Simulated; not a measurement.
# The crystal structure of GeBr₂

GeBr₂ in the orthorhombic space group Pmmn; a = 3.884 Å, b = 7.114 Å and c = 6.791 Å. The picture shows the structure after relaxing cell and atoms with PBEsol.

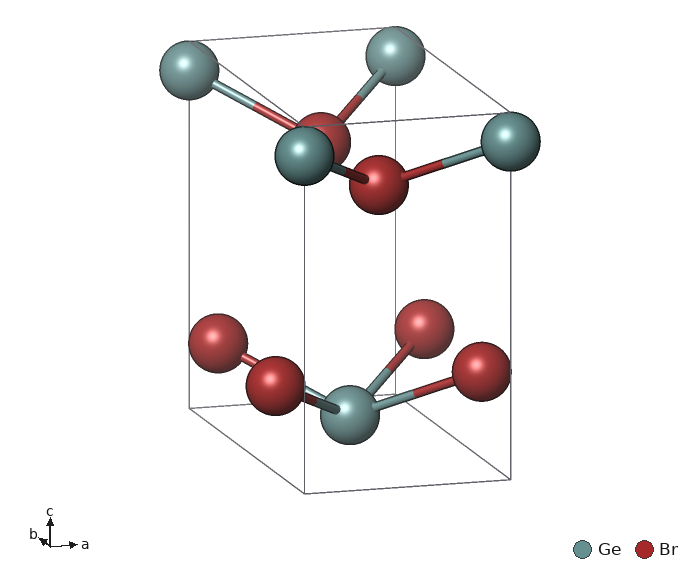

The frame is the conventional cell.

Each Ge has six Br neighbours, 2.78–2.84 Å away, at the corners of a trigonal prism. Each Br has three Ge neighbours, 2.78–2.84 Å away. The bonds drawn link the atoms into layers; none run from one layer to the next.

With 2 formula units in a cell of 187.6 Å³ the density is 4.11 g/cm³. The structure was constructed for the calculation and doesn't come from an experiment.

The run (cell relaxation, PBEsol, GeBr2, 6 atoms, k-mesh 6×4×4, cutoff 420 eV) took 9.8 s on 4 threads of Arm Neoverse V2, shared host.
